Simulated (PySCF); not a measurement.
**CH10B2NP: core binding energies at several levels of theory**

How much do the core binding energies of CH10B2NP (`BNC[BH2-][PH3+]`) depend on the level of theory, and what does each level cost?

Computed with PySCF 2.14.0, with density-fitted response routines of our own, on a single molecule in the gas phase. Atoms count from 0, in the outputs and in this text.

## (1) Starting geometry

15 atoms, charge 0, multiplicity 1; geometry from: GFN2-xTB. The atoms were then displaced at random by about 0.01 Å, so the start is not that level's minimum.

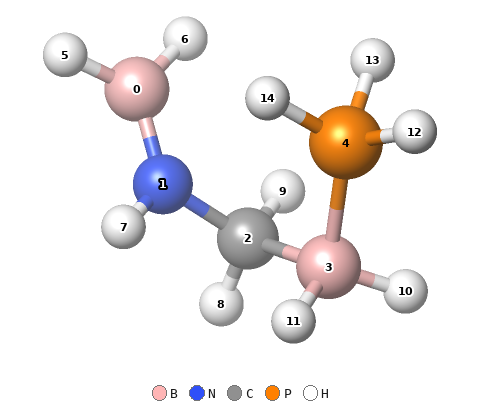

The starting geometry (boron pink, nitrogen blue, carbon grey, phosphorus orange, hydrogen white), atoms numbered; sticks join atoms by distance.

## (2) Relaxing the molecule at PBE0-D3(BJ)/def2-SVP

The job: settings as JSON, then the geometry in Å.

```
{"job": {"xc": "PBE0", "basis": "def2-SVP", "d3": "d3bj", "grid": 1, "shake": 0.01, "kind": "geom"}, "charge": 0, "multiplicity": 1}
B     -1.659870     1.083140     0.482340
N     -1.279140    -0.170780     0.170250
C     -0.721190    -0.663320    -1.084550
B      0.889210    -1.134470    -0.879350
P      1.656670     0.369050     0.003360
H     -2.097040     1.338320     1.552910
H     -1.579680     1.952760    -0.333140
H     -1.324420    -0.902790     0.850570
H     -1.323350    -1.480660    -1.425760
H     -0.786470     0.142480    -1.800020
H      1.449190    -1.274740    -1.885950
H      1.002920    -2.054470    -0.119890
H      2.998390     0.437850     0.224670
H      1.503450     1.624980    -0.557050
H      1.256010     0.715250     1.288730
```

Run with:

```sh
$ OMP_NUM_THREADS=1 python probes_run.py task.json out
```

The driver reads the jobs from task.json and runs them one after another.

Standard output:

```text
step   0  E = -489.39843109  max force = 0.043864
step   1  E = -489.40959617  max force = 0.005773
step   2  E = -489.41019237  max force = 0.001652
step   3  E = -489.41032138  max force = 0.002398
step   4  E = -489.41040613  max force = 0.001791
step   5  E = -489.41043539  max force = 0.000501
step   6  E = -489.41044652  max force = 0.000357
optimisation converged
```

Wall time 25 s (1 thread of Intel Xeon 6975P-C, shared host); peak memory 0.53 GiB.

Along the way:

| step | energy from step 0 (eV) | largest force component (eV/Å) |
| --- | --- | --- |
| 0 | 0.0000 | 2.2556 |
| 1 | -0.3038 | 0.2969 |
| 2 | -0.3200 | 0.0849 |
| 3 | -0.3236 | 0.1233 |
| 4 | -0.3259 | 0.0921 |
| 5 | -0.3267 | 0.0258 |
| 6 | -0.3270 | 0.0184 |

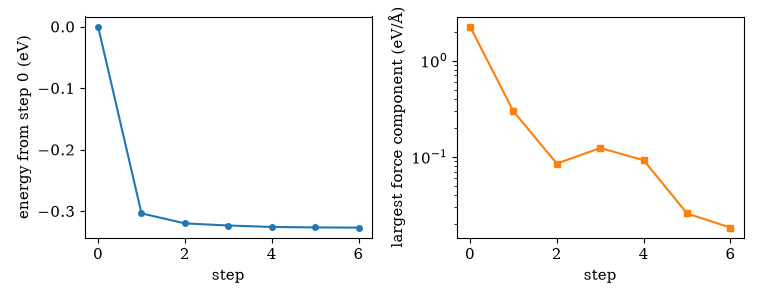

Energy and force, step by step.

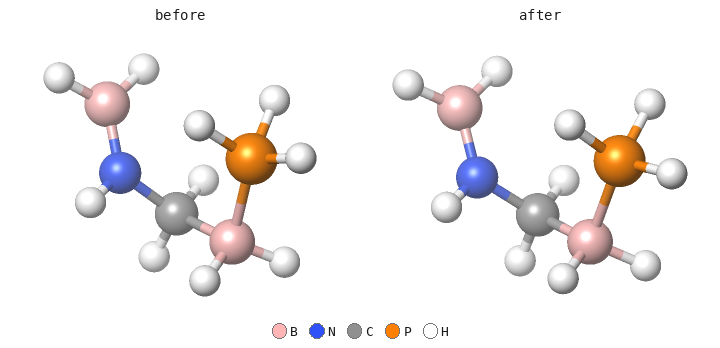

The geometry before (left) and after (right).

Distances of close pairs at the start and the end, largest changes first:

| bond | before (Å) | after (Å) | change (Å) |
| --- | --- | --- | --- |
| C2–B3 | 1.690 | 1.617 | -0.074 |
| B3–H10 | 1.160 | 1.224 | +0.064 |
| P4–H12 | 1.362 | 1.415 | +0.054 |
| B3–P4 | 1.905 | 1.950 | +0.045 |
| B0–N1 | 1.347 | 1.384 | +0.037 |
| C2–H8 | 1.071 | 1.106 | +0.035 |
| P4–H13 | 1.384 | 1.417 | +0.034 |
| B3–H11 | 1.198 | 1.227 | +0.029 |

The end geometry stands in the next job.

| at the end point | value |
| --- | --- |
| point group (found at 0.08 Å tolerance) | C1 |
| rotational constants (GHz, main isotopes) | 5.773, 2.300, 1.815 |
| dipole moment (D) | 3.34 |

## (3) Core holes by ΔSCF: SCAN, X2C

The job: settings as JSON, then the geometry in Å.

```
{"job": {"kind": "xps"}, "charge": 0, "multiplicity": 1}
B     -1.996925     1.497421     0.274243
N     -1.522834     0.240267    -0.058746
C     -0.862465    -0.182755    -1.287190
B      0.673474    -0.640081    -1.073700
P      1.634556     0.852703    -0.267290
H     -2.478325     1.676105     1.371431
H     -1.902682     2.396926    -0.535247
H     -1.581146    -0.501593     0.632505
H     -1.413472    -1.033151    -1.730393
H     -0.953714     0.641561    -2.013305
H      1.309296    -0.838900    -2.101105
H      0.841877    -1.526483    -0.242263
H      3.033716     0.684061    -0.136289
H      1.587738     2.107610    -0.924781
H      1.301909     1.253022     1.048858
```

Level: delta-SCF UKS SCAN, pcX-2 on the ionised atom, pcseg-1 elsewhere, spin-free X2C.

Standard output:

```text
ground state, core basis on atom 0 (B), 155 functions
  cycle   1  E = -490.55080070  |g| = 4.74e-01
  cycle   2  E = -490.48366493  |g| = 6.70e-01
  cycle   3  E = -490.62240276  |g| = 1.51e-01
  cycle   4  E = -490.62848411  |g| = 3.83e-02
  cycle   5  E = -490.62878570  |g| = 1.46e-02
  cycle   6  E = -490.62883864  |g| = 4.35e-03
  cycle   7  E = -490.62884325  |g| = 8.95e-04
  cycle   8  E = -490.62884207  |g| = 3.23e-04
  E(ground) = -490.66112659 Eh
hole in B 1s of atom 0
  cycle   1  E = -483.05521238  |g| = 1.16e+00
  cycle   2  E = -481.19152461  |g| = 1.79e+00
  cycle   3  E = -483.25225347  |g| = 5.66e-01
  cycle   4  E = -483.43447392  |g| = 2.51e-01
  cycle   5  E = -483.44988090  |g| = 2.04e-01
  cycle   6  E = -483.46880275  |g| = 6.05e-02
  cycle   7  E = -483.47144116  |g| = 2.01e-02
  cycle   8  E = -483.47199839  |g| = 1.29e-02
  cycle   9  E = -483.47235821  |g| = 9.59e-03
  cycle  10  E = -483.47263134  |g| = 6.00e-03
  cycle  11  E = -483.47277842  |g| = 3.04e-03
  cycle  12  E = -483.47280476  |g| = 1.79e-03
  cycle  13  E = -483.47281451  |g| = 8.13e-04
  cycle  14  E = -483.47281457  |g| = 3.60e-04
  E(ion) = -483.50490626 Eh   <S^2> = 0.9423   hole on atom = 1.000   binding energy = 194.731 eV
ground state, core basis on atom 1 (N), 155 functions
  cycle   1  E = -490.64816542  |g| = 7.20e-02
  cycle   2  E = -490.64815356  |g| = 1.12e-02
  cycle   3  E = -490.64810059  |g| = 1.79e-02
  cycle   4  E = -490.64818855  |g| = 2.95e-03
  cycle   5  E = -490.64819006  |g| = 4.89e-04
  E(ground) = -490.67689208 Eh
hole in N 1s of atom 1
  cycle   1  E = -475.06155204  |g| = 1.87e+00
  cycle   2  E = -474.30796631  |g| = 2.15e+00
  cycle   3  E = -475.71513063  |g| = 4.00e-01
  cycle   4  E = -475.76634109  |g| = 1.22e-01
  cycle   5  E = -475.77338643  |g| = 4.49e-02
  cycle   6  E = -475.77441303  |g| = 8.20e-03
  cycle   7  E = -475.77444544  |g| = 3.61e-03
  cycle   8  E = -475.77445233  |g| = 1.39e-03
  cycle   9  E = -475.77445311  |g| = 5.96e-04
  cycle  10  E = -475.77445288  |g| = 1.39e-04
  E(ion) = -475.80211688 Eh   <S^2> = 0.7670   hole on atom = 1.000   binding energy = 404.763 eV
ground state, core basis on atom 2 (C), 155 functions
  cycle   1  E = -490.63627611  |g| = 5.63e-02
  cycle   2  E = -490.63626773  |g| = 1.24e-02
  cycle   3  E = -490.63623969  |g| = 1.61e-02
  cycle   4  E = -490.63630215  |g| = 2.02e-03
  cycle   5  E = -490.63630289  |g| = 3.34e-04
  E(ground) = -490.66650650 Eh
hole in C 1s of atom 2
  cycle   1  E = -479.39178234  |g| = 1.51e+00
  cycle   2  E = -478.32884655  |g| = 2.05e+00
  cycle   3  E = -479.88582178  |g| = 3.99e-01
  cycle   4  E = -479.93005412  |g| = 2.62e-01
  cycle   5  E = -479.96091659  |g| = 7.34e-02
  cycle   6  E = -479.96295605  |g| = 1.63e-02
  cycle   7  E = -479.96310476  |g| = 5.51e-03
  cycle   8  E = -479.96312713  |g| = 2.36e-03
  cycle   9  E = -479.96313251  |g| = 1.21e-03
  cycle  10  E = -479.96313508  |g| = 3.56e-04
  E(ion) = -479.99229378 Eh   <S^2> = 0.7699   hole on atom = 1.000   binding energy = 290.460 eV
ground state, core basis on atom 3 (B), 155 functions
  cycle   1  E = -490.62744537  |g| = 4.90e-02
  cycle   2  E = -490.62730853  |g| = 3.11e-02
  cycle   3  E = -490.62749065  |g| = 1.90e-02
  cycle   4  E = -490.62760076  |g| = 3.61e-03
  cycle   5  E = -490.62760479  |g| = 9.44e-04
  cycle   6  E = -490.62760458  |g| = 2.14e-04
  E(ground) = -490.65955604 Eh
hole in B 1s of atom 3
  cycle   1  E = -483.06989432  |g| = 1.18e+00
  cycle   2  E = -482.13139141  |g| = 1.67e+00
  cycle   3  E = -483.44957619  |g| = 2.81e-01
  cycle   4  E = -483.49216492  |g| = 1.06e-01
  cycle   5  E = -483.49842466  |g| = 3.12e-02
  cycle   6  E = -483.49889989  |g| = 1.08e-02
  cycle   7  E = -483.49896346  |g| = 5.20e-03
  cycle   8  E = -483.49898154  |g| = 2.59e-03
  cycle   9  E = -483.49898650  |g| = 1.56e-03
  cycle  10  E = -483.49898794  |g| = 5.07e-04
  cycle  11  E = -483.49898919  |g| = 1.00e-04
  E(ion) = -483.53206479 Eh   <S^2> = 0.7737   hole on atom = 1.000   binding energy = 193.949 eV
ground state, core basis on atom 4 (P), 166 functions
  cycle   1  E = -490.75077726  |g| = 3.39e-01
  cycle   2  E = -490.75077637  |g| = 2.69e-02
  cycle   3  E = -490.75064491  |g| = 3.25e-02
  cycle   4  E = -490.75098602  |g| = 4.19e-03
  cycle   5  E = -490.75098937  |g| = 3.10e-03
  cycle   6  E = -490.75099154  |g| = 3.56e-04
  E(ground) = -490.75144694 Eh
hole in P 1s of atom 4
  cycle   1  E = -410.53127131  |g| = 4.72e+00
  cycle   2  E = -406.65564374  |g| = 2.91e+00
  cycle   3  E = -395.12484021  |g| = 3.44e+00
  cycle   4  E = -411.46747545  |g| = 5.61e-01
  cycle   5  E = -411.58276904  |g| = 3.75e-01
  cycle   6  E = -411.66142567  |g| = 1.09e-01
  cycle   7  E = -411.66834359  |g| = 5.57e-02
  cycle   8  E = -411.67001780  |g| = 1.60e-02
  cycle   9  E = -411.67014953  |g| = 4.74e-03
  cycle  10  E = -411.67016040  |g| = 1.69e-03
  cycle  11  E = -411.67016154  |g| = 3.62e-04
  E(ion) = -411.67134132 Eh   <S^2> = 0.7520   hole on atom = 1.000   binding energy = 2151.879 eV
hole in P 2p of atom 4
  cycle   1  E = -485.26903488  |g| = 1.38e+00
  cycle   2  E = -481.28005459  |g| = 2.20e+00
  cycle   3  E = -485.13426915  |g| = 8.56e-01
  cycle   4  E = -485.61187417  |g| = 2.24e-01
  cycle   5  E = -485.62485882  |g| = 2.31e-01
  cycle   6  E = -485.65125431  |g| = 3.69e-02
  cycle   7  E = -485.65178620  |g| = 1.69e-02
  cycle   8  E = -485.65196843  |g| = 3.45e-03
  cycle   9  E = -485.65197608  |g| = 1.39e-03
  cycle  10  E = -485.65197834  |g| = 6.60e-04
  cycle  11  E = -485.65197823  |g| = 3.29e-04
  E(ion) = -485.66232858 Eh   <S^2> = 0.7534   hole on atom = 1.002   binding energy = 138.482 eV
  2p3/2 = 138.262 eV   2p1/2 = 139.155 eV
```

Run time: 29 s. Hardware: 1 thread of Intel Xeon 6975P-C, shared host; peak memory 0.7 GiB.

The holes in one table. −ε is the ground-state orbital energy:

| hole | stands for | environment | ΔSCF (eV; 2p as the shell's mean) | −ε (eV) | ⟨S²⟩ |
| --- | --- | --- | --- | --- | --- |
| B1s on B0 | B0 | boron bonded to N, 2 H | 194.73 (doubtful) | 179.2 | 0.942 |
| N1s on N1 | N1 | nitrogen bonded to C, B, H | 404.76 | 386.0 | 0.767 |
| C1s on C2 | C2 | sp3 CH2 bonded to B and N | 290.46 | 273.6 | 0.770 |
| B1s on B3 | B3 | boron bonded to C, P, 2 H | 193.95 | 178.7 | 0.774 |
| P1s on P4 | P4 | phosphorus bonded to B, 3 H | 2151.88 | 2094.4 | 0.752 |
| P2p on P4 | P4 | phosphorus bonded to B, 3 H | 138.56 | 127.4 | 0.753 |

Doubtful: the ion did not converge, its hole moved, or its ⟨S²⟩ is well above 0.75.

With the spin-orbit splitting: P4 2p3/2 138.26, 2p1/2 139.16 eV. The table gives each 2p level as the mean over the whole 2p shell (two parts 2p3/2, one part 2p1/2), which differs a little from the single hole in the log.

## (4) Core holes by ΔSCF: B3LYP, X2C

Same as in step 3 but for these lines:

```diff
@@ -1,2 +1,2 @@
-{"job": {"kind": "xps"}, "charge": 0, "multiplicity": 1}
+{"job": {"kind": "xps", "xc": "B3LYP"}, "charge": 0, "multiplicity": 1}
 B     -1.996925     1.497421     0.274243
```

Level: delta-SCF UKS B3LYP, pcX-2 on the ionised atom, pcseg-1 elsewhere, spin-free X2C.

Standard output:

```text
ground state, core basis on atom 0 (B), 155 functions
  cycle   1  E = -490.67405387  |g| = 4.28e-01
  cycle   2  E = -490.65353478  |g| = 5.16e-01
  cycle   3  E = -490.73448679  |g| = 1.14e-01
  cycle   4  E = -490.73751184  |g| = 3.14e-02
  cycle   5  E = -490.73772549  |g| = 1.08e-02
  cycle   6  E = -490.73775365  |g| = 2.06e-03
  cycle   7  E = -490.73775303  |g| = 3.86e-04
  E(ground) = -490.73795544 Eh
hole in B 1s of atom 0
  cycle   1  E = -483.14731226  |g| = 1.17e+00
  cycle   2  E = -481.65743620  |g| = 1.74e+00
  cycle   3  E = -483.41366020  |g| = 4.72e-01
  cycle   4  E = -483.55041351  |g| = 1.68e-01
  cycle   5  E = -483.56245527  |g| = 1.05e-01
  cycle   6  E = -483.56662628  |g| = 3.99e-02
  cycle   7  E = -483.56749888  |g| = 1.15e-02
  cycle   8  E = -483.56762406  |g| = 5.19e-03
  cycle   9  E = -483.56770464  |g| = 3.17e-03
  cycle  10  E = -483.56777770  |g| = 1.50e-03
  cycle  11  E = -483.56778812  |g| = 4.17e-04
  E(ion) = -483.56796424 Eh   <S^2> = 0.7986   hole on atom = 1.000   binding energy = 195.105 eV
ground state, core basis on atom 1 (N), 155 functions
  cycle   1  E = -490.75285375  |g| = 5.47e-02
  cycle   2  E = -490.75273056  |g| = 3.24e-02
  cycle   3  E = -490.75278086  |g| = 2.87e-02
  cycle   4  E = -490.75294955  |g| = 2.95e-03
  cycle   5  E = -490.75295177  |g| = 2.49e-04
  E(ground) = -490.75284723 Eh
hole in N 1s of atom 1
  cycle   1  E = -475.17690268  |g| = 1.88e+00
  cycle   2  E = -474.59315619  |g| = 2.08e+00
  cycle   3  E = -475.84855172  |g| = 3.07e-01
  cycle   4  E = -475.87928674  |g| = 7.34e-02
  cycle   5  E = -475.88164207  |g| = 2.30e-02
  cycle   6  E = -475.88191183  |g| = 3.60e-03
  cycle   7  E = -475.88191925  |g| = 1.48e-03
  cycle   8  E = -475.88192127  |g| = 6.17e-04
  cycle   9  E = -475.88192137  |g| = 2.20e-04
  E(ion) = -475.88179365 Eh   <S^2> = 0.7595   hole on atom = 1.000   binding energy = 404.662 eV
ground state, core basis on atom 2 (C), 155 functions
  cycle   1  E = -490.74251999  |g| = 4.52e-02
  cycle   2  E = -490.74241190  |g| = 3.10e-02
  cycle   3  E = -490.74252689  |g| = 2.03e-02
  cycle   4  E = -490.74260968  |g| = 4.06e-03
  cycle   5  E = -490.74261475  |g| = 2.92e-04
  E(ground) = -490.74235217 Eh
hole in C 1s of atom 2
  cycle   1  E = -479.50301392  |g| = 1.52e+00
  cycle   2  E = -478.77498331  |g| = 1.88e+00
  cycle   3  E = -480.02847758  |g| = 2.94e-01
  cycle   4  E = -480.06133844  |g| = 1.14e-01
  cycle   5  E = -480.06671696  |g| = 4.67e-02
  cycle   6  E = -480.06759601  |g| = 8.02e-03
  cycle   7  E = -480.06763203  |g| = 1.86e-03
  cycle   8  E = -480.06763511  |g| = 8.86e-04
  cycle   9  E = -480.06763583  |g| = 3.21e-04
  E(ion) = -480.06739678 Eh   <S^2> = 0.7602   hole on atom = 1.000   binding energy = 290.480 eV
ground state, core basis on atom 3 (B), 155 functions
  cycle   1  E = -490.73565131  |g| = 3.25e-02
  cycle   2  E = -490.73565534  |g| = 9.95e-03
  cycle   3  E = -490.73566014  |g| = 9.17e-03
  cycle   4  E = -490.73568139  |g| = 2.01e-03
  cycle   5  E = -490.73568272  |g| = 2.37e-04
  E(ground) = -490.73581386 Eh
hole in B 1s of atom 3
  cycle   1  E = -483.16308869  |g| = 1.18e+00
  cycle   2  E = -482.69151825  |g| = 1.41e+00
  cycle   3  E = -483.56988763  |g| = 2.31e-01
  cycle   4  E = -483.59786326  |g| = 6.27e-02
  cycle   5  E = -483.59952230  |g| = 2.93e-02
  cycle   6  E = -483.59988518  |g| = 6.43e-03
  cycle   7  E = -483.59990653  |g| = 2.05e-03
  cycle   8  E = -483.59990999  |g| = 8.28e-04
  cycle   9  E = -483.59991044  |g| = 3.75e-04
  E(ion) = -483.60005634 Eh   <S^2> = 0.7598   hole on atom = 1.000   binding energy = 194.174 eV
ground state, core basis on atom 4 (P), 166 functions
  cycle   1  E = -490.83885591  |g| = 1.93e-01
  cycle   2  E = -490.83896709  |g| = 3.67e-02
  cycle   3  E = -490.83901597  |g| = 1.97e-02
  cycle   4  E = -490.83906985  |g| = 3.30e-03
  cycle   5  E = -490.83907266  |g| = 6.07e-04
  cycle   6  E = -490.83907418  |g| = 1.56e-04
  E(ground) = -490.83898578 Eh
hole in P 1s of atom 4
  cycle   1  E = -410.68815136  |g| = 4.76e+00
  cycle   2  E = -407.18765172  |g| = 2.92e+00
  cycle   3  E = -396.51792331  |g| = 3.08e+00
  cycle   4  E = -411.73469906  |g| = 3.75e-01
  cycle   5  E = -411.74904477  |g| = 3.43e-01
  cycle   6  E = -411.81912229  |g| = 6.12e-02
  cycle   7  E = -411.82099996  |g| = 1.61e-02
  cycle   8  E = -411.82114226  |g| = 5.87e-03
  cycle   9  E = -411.82116391  |g| = 1.70e-03
  cycle  10  E = -411.82116425  |g| = 8.69e-04
  cycle  11  E = -411.82116501  |g| = 2.42e-04
  E(ion) = -411.82103621 Eh   <S^2> = 0.7517   hole on atom = 1.000   binding energy = 2150.188 eV
hole in P 2p of atom 4
  cycle   1  E = -485.38019252  |g| = 1.37e+00
  cycle   2  E = -484.49735799  |g| = 1.60e+00
  cycle   3  E = -485.60172716  |g| = 4.86e-01
  cycle   4  E = -485.73541087  |g| = 1.99e-01
  cycle   5  E = -485.74935839  |g| = 1.01e-01
  cycle   6  E = -485.75423199  |g| = 1.88e-02
  cycle   7  E = -485.75438979  |g| = 6.31e-03
  cycle   8  E = -485.75441302  |g| = 1.03e-03
  cycle   9  E = -485.75441383  |g| = 3.33e-04
  E(ion) = -485.75427494 Eh   <S^2> = 0.7522   hole on atom = 1.002   binding energy = 138.362 eV
  2p3/2 = 138.133 eV   2p1/2 = 139.019 eV
```

Wall time 31 s (1 thread of Intel Xeon 6975P-C, shared host); peak memory 0.73 GiB.

Binding energies by hole, beside the orbital energy of the ground state; the difference holds orbital relaxation and, for a density functional, its self-interaction error:

| hole | stands for | environment | ΔSCF (eV; 2p as the shell's mean) | −ε (eV) | ⟨S²⟩ |
| --- | --- | --- | --- | --- | --- |
| B1s on B0 | B0 | boron bonded to N, 2 H | 195.11 | 182.8 | 0.799 |
| N1s on N1 | N1 | nitrogen bonded to C, B, H | 404.66 | 389.7 | 0.760 |
| C1s on C2 | C2 | sp3 CH2 bonded to B and N | 290.48 | 276.9 | 0.760 |
| B1s on B3 | B3 | boron bonded to C, P, 2 H | 194.17 | 182.3 | 0.760 |
| P1s on P4 | P4 | phosphorus bonded to B, 3 H | 2150.19 | 2103.9 | 0.752 |
| P2p on P4 | P4 | phosphorus bonded to B, 3 H | 138.43 | 129.7 | 0.752 |

With the spin-orbit splitting: P4 2p3/2 138.13, 2p1/2 139.02 eV. The table gives each 2p level as the mean over the whole 2p shell (two parts 2p3/2, one part 2p1/2), which differs a little from the single hole in the log.

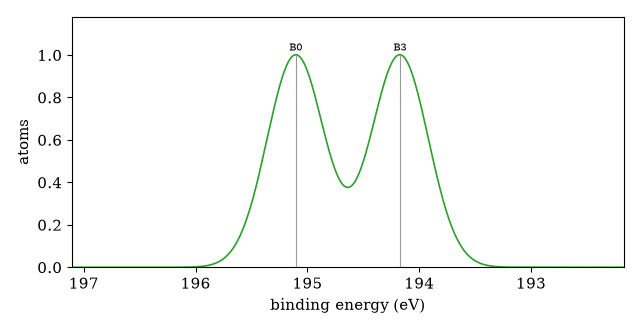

The B1s photoelectron lines, weighted by the number of atoms. Lines are broadened to a width of 0.60 eV (Gaussian).

(Continued in part 2 of 4.)
